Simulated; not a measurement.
# ZrTi7N8: levels at named points

Aim: the gap, band edges and levels at named points of ZrTi7N8.

Computed with an electronic-structure code (DFT PBEsol, scalar-relativistic, plane waves, PAW, unless a step's input says otherwise).

That is the level of the relaxation; later steps name their own.

## (1) The structure to begin with

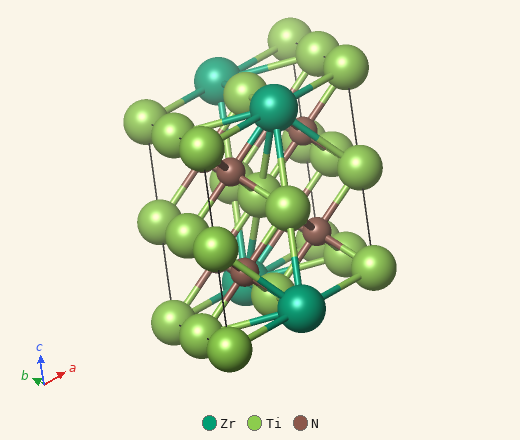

The starting structure, seen slightly off an axis (zirconium teal, titanium green, nitrogen brown). Atoms on the faces are drawn again on the opposite ones.

Structure file:

```xyz
16
Lattice="-4.2832 -4.2832 0.0000 0.0000 -4.2832 4.2832 -4.2832 0.0000 4.2832" Properties=species:S:1:pos:R:3 pbc="T T T"
Zr   -2.1416   -2.1416    0.0000
Ti    0.0000    0.0000    0.0000
Ti   -2.1416   -4.2832    2.1416
Ti    0.0000   -2.1416    2.1416
Ti   -4.2832   -2.1416    2.1416
Ti   -2.1416    0.0000    2.1416
Ti   -4.2832   -4.2832    4.2832
Ti   -2.1416   -2.1416    4.2832
N    -4.2832   -4.2832    2.1416
N    -2.1416   -2.1416    2.1416
N    -4.2832   -6.4249    4.2832
N    -2.1416   -4.2832    4.2832
N    -6.4249   -4.2832    4.2832
N    -4.2832   -2.1416    4.2832
N    -6.4249   -6.4249    6.4249
N    -4.2832   -4.2832    6.4249
```

## (2) Quick check of gap, pressure and forces

input.yaml reads:

```yaml
crystal:
  lattice:
    - [-4.28325, -4.28325, 0.0]
    - [0.0, -4.28325, 4.28325]
    - [-4.28325, 0.0, 4.28325]
  atoms:
    - { symbol: Zr, position: [0.5, 0.0, 0.0] }
    - { symbol: Ti, position: [0.0, 0.0, 0.0] }
    - { symbol: Ti, position: [0.5, 0.5, 0.0] }
    - { symbol: Ti, position: [0.0, 0.5, 0.0] }
    - { symbol: Ti, position: [0.5, 0.0, 0.5] }
    - { symbol: Ti, position: [0.0, 0.0, 0.5] }
    - { symbol: Ti, position: [0.5, 0.5, 0.5] }
    - { symbol: Ti, position: [0.0, 0.5, 0.5] }
    - { symbol: "N", position: [0.75, 0.25, 0.25] }
    - { symbol: "N", position: [0.25, 0.25, 0.25] }
    - { symbol: "N", position: [0.75, 0.75, 0.25] }
    - { symbol: "N", position: [0.25, 0.75, 0.25] }
    - { symbol: "N", position: [0.75, 0.25, 0.75] }
    - { symbol: "N", position: [0.25, 0.25, 0.75] }
    - { symbol: "N", position: [0.75, 0.75, 0.75] }
    - { symbol: "N", position: [0.25, 0.75, 0.75] }
basis:
  ecutwfc: 420
kpoints:
  mp_grid: { grid: [4, 4, 4] }
hamiltonian:
  xc: pbesol
scf:
  occupations: { method: gaussian, width: 0.1 }
output:
  forces: true
  stress: true
  eigenvalues: true
```

The run is started by

```
> dft run input.yaml --threads 4 --pin off --max-ram 10240MiB --backend cpu --events-out ev --progress --plain --runs-dir out
```

Log:

```text
[... 36 lines left out ...]
SCF 1 converged in 7 iterations: F = -24503.722008 eV  dr2 = 1.11e-8
SCF converged after 7 iterations
Free energy (F): -24503.722008 eV
Harris-Foulkes:  -24503.722008 eV  (|F-HF|=6.13e-9)
Internal energy: -24503.654308 eV  (E = F + TS)
E sigma→0 (E₀):  -24503.688158 eV
Entropy (-TS):   -0.067700 eV (-4.231 meV/atom)
Fermi energy:    17.102162 eV
--- Per-component energies (eV) ---
  E_band       = -666.274547
  E_kinetic    = 3309.587339
  E_local      = -6157.466902  (includes V_loc(G=0)·N_el)
  E_nonlocal   = 493.726123
  E_hartree    = 2389.748100
  E_xc         = -1332.343792
  E_vxc        = -1674.386528  (∫ρ·V_xc dr)
  E_paw        = -11030.176390  (= ΣΔE_a)
  E_vpaw       = -1417.230260  (= ΣTr[D̂ρ^β])
  E_aug_tail   = 0.001281  (compensation charges beyond the density's cutoff)
  E_ewald      = -12178.096268
  E_core_change = 1.366201  (= ΣΔE_core)
  E_smearing   = -0.067700  (= −TS)
  E_closure    = -0.000000  (closes the sum)
  Σ components = -24503.722008   (vs F -24503.722008, Δ=0.00e0)
--- Forces (eV/Å), atoms counted from 1 ---
  atom   1  Zr    -0.00000000     0.00000000    -0.00000000
  atom   2  Ti    -0.00000000     0.00000000    -0.00000000
  atom   3  Ti    -0.00000000     0.00000000    -0.00000000
  atom   4  Ti    -0.00000000     0.00000000     0.00000000
  atom   5  Ti    -0.00000000     0.00000000     0.00000000
  atom   6  Ti    -0.00000000     0.00000000     0.00000000
  atom   7  Ti    -0.00000000    -0.00000000    -0.00000000
  atom   8  Ti    -0.00000000    -0.00000000     0.00000000
  atom   9  N      0.00000000     0.00000000     0.00000000
  atom  10  N      0.00000000    -0.00000000     1.14291168
  atom  11  N     -1.14291168    -0.00000000     0.00000000
  atom  12  N      0.00000000     1.14291168     0.00000000
  atom  13  N      0.00000000    -1.14291168    -0.00000000
  atom  14  N      1.14291168     0.00000000     0.00000000
  atom  15  N     -0.00000000    -0.00000000    -1.14291168
  atom  16  N     -0.00000000     0.00000000     0.00000000
  max |Σ_I F_I| component: 4.32e-16 eV/Å
--- Stress (GPa, compression-positive) ---
       -4.369367      -0.000000      -0.000000
        0.000000      -4.369367       0.000000
       -0.000000       0.000000      -4.369367
  P = ⅓ Tr σ = -4.3694 GPa (-43.694 kbar)
--- Band table (eV; the first three rows and the last of 8) ---
  k-point 0: bands = ["-40.4552", "-40.3889", "-40.3889", "-40.3889", "-40.3604", "-40.3604", "-40.2578", "-31.6889", "-17.1905", "-17.1170", "-17.1170", "-17.1170", "-17.0219", "-17.0219", "-17.0219", "-16.7837", "-16.7837", "-16.7837", "-16.6907", "-16.6907", "-16.6907", "-16.6451", "-16.6451", "-16.6433", "-16.6433", "-16.6433", "-16.5470", "-16.5470", "-16.5470", "-10.1251", "-10.1251", "-10.1251", "0.1919", "1.3655", "1.3655", "1.6246", "2.5943", "2.7639", "2.7639", "2.7639", "8.9537", "8.9537", "8.9537", "9.3120", "11.3426", "11.3426", "11.4900", "11.4900", "11.4900", "11.6638", "11.6638", "11.6638", "11.6773", "11.6773", "11.6773", "13.7552", "13.7552", "13.7552", "13.9753", "13.9753", "13.9753", "14.0832", "14.0832", "14.0832", "14.9846", "14.9846", "14.9846", "16.5213", "16.5213", "16.5213", "17.7540", "17.7540", "18.6985", "18.7338", "18.7338", "18.7422", "18.7422", "18.7422", "18.9879", "18.9879", "18.9879", "19.0166", "19.0166", "19.3799"]
  k-point 1: bands = ["-40.4450", "-40.3979", "-40.3848", "-40.3848", "-40.3646", "-40.3646", "-40.2591", "-31.6894", "-17.1425", "-17.0780", "-17.0780", "-17.0565", "-17.0193", "-16.9818", "-16.9818", "-16.8057", "-16.8057", "-16.7635", "-16.7359", "-16.6955", "-16.6955", "-16.6878", "-16.6878", "-16.6640", "-16.6479", "-16.6479", "-16.6127", "-16.5549", "-16.5549", "-10.1509", "-10.1327", "-10.1327", "0.5046", "1.5321", "1.5321", "1.7579", "2.2434", "2.4869", "2.5637", "2.5637", "9.3742", "9.3742", "9.5634", "9.8960", "11.2047", "11.2047", "11.3459", "11.5775", "11.5775", "11.6659", "11.8068", "11.8068", "11.8960", "11.9542", "11.9542", "12.6299", "12.6299", "12.7914", "13.3294", "13.5353", "13.5353", "13.6468", "14.0338", "14.0338", "15.2344", "15.2344", "15.2759", "16.8824", "16.8824", "17.0673", "18.1255", "18.1255", "18.2514", "18.4550", "18.4550", "18.7910", "18.8193", "18.8193", "18.8294", "18.9956", "18.9956", "19.1943", "19.3154", "19.3154"]
  k-point 2: bands = ["-40.4228", "-40.4189", "-40.3747", "-40.3747", "-40.3747", "-40.3747", "-40.2605", "-31.6899", "-17.0638", "-17.0604", "-17.0209", "-17.0209", "-16.9395", "-16.9395", "-16.8857", "-16.8710", "-16.8008", "-16.8008", "-16.7943", "-16.7943", "-16.7182", "-16.7097", "-16.6856", "-16.6816", "-16.6816", "-16.6545", "-16.6545", "-16.5628", "-16.5628", "-10.1766", "-10.1402", "-10.1402", "1.2421", "1.3857", "1.8127", "1.8127", "2.0834", "2.1200", "2.2509", "2.2509", "10.2918", "10.2918", "10.5187", "10.5187", "10.5744", "10.8714", "11.5074", "11.5952", "11.5952", "11.5956", "11.8036", "11.8469", "11.9932", "11.9932", "12.3916", "12.3916", "12.5124", "12.5448", "12.7403", "12.7403", "12.7516", "12.7516", "12.8433", "12.8433", "16.6518", "16.6518", "16.6887", "16.7543", "16.7543", "16.8323", "17.5684", "17.5684", "17.6609", "17.7230", "17.7230", "17.9467", "19.0418", "19.0571", "19.0879", "19.0879", "19.2569", "19.2569", "19.3685", "19.3685"]
  k-point 7: bands = ["-40.4102", "-40.4102", "-40.3928", "-40.3895", "-40.3686", "-40.3686", "-40.2612", "-31.6902", "-16.9861", "-16.9861", "-16.9741", "-16.9578", "-16.9138", "-16.9052", "-16.8994", "-16.8795", "-16.8795", "-16.8417", "-16.8249", "-16.8249", "-16.7273", "-16.7227", "-16.7107", "-16.6916", "-16.6809", "-16.6809", "-16.6186", "-16.6186", "-16.5825", "-10.1657", "-10.1657", "-10.1522", "1.5014", "1.5704", "1.6786", "1.6786", "1.9211", "2.1953", "2.2708", "2.2708", "10.4853", "10.4853", "10.5393", "10.6753", "10.7676", "10.7676", "10.7922", "11.0070", "11.5092", "11.7400", "11.9001", "11.9343", "11.9343", "12.0482", "12.0482", "12.1920", "12.5226", "12.6666", "12.6666", "12.7221", "12.8277", "12.8833", "13.0198", "13.0198", "16.5100", "16.5387", "16.5388", "16.5388", "17.9930", "17.9930", "18.0593", "18.1910", "18.2112", "18.2575", "18.3455", "18.3455", "18.7044", "18.7227", "18.7238", "18.7238", "18.7847", "18.7847", "18.8085", "19.3133"]
```

It took 1.8 s on 4 threads of Arm Neoverse V2, shared host; peak memory 0.7 GiB.

Read-out: pressure -4.4 GPa, largest force 1.14 eV/Å, gap on this mesh none (metal). With stress or forces this large, a rough relaxation on a coarse mesh goes ahead of the careful one.

[end of part 1 of 4]
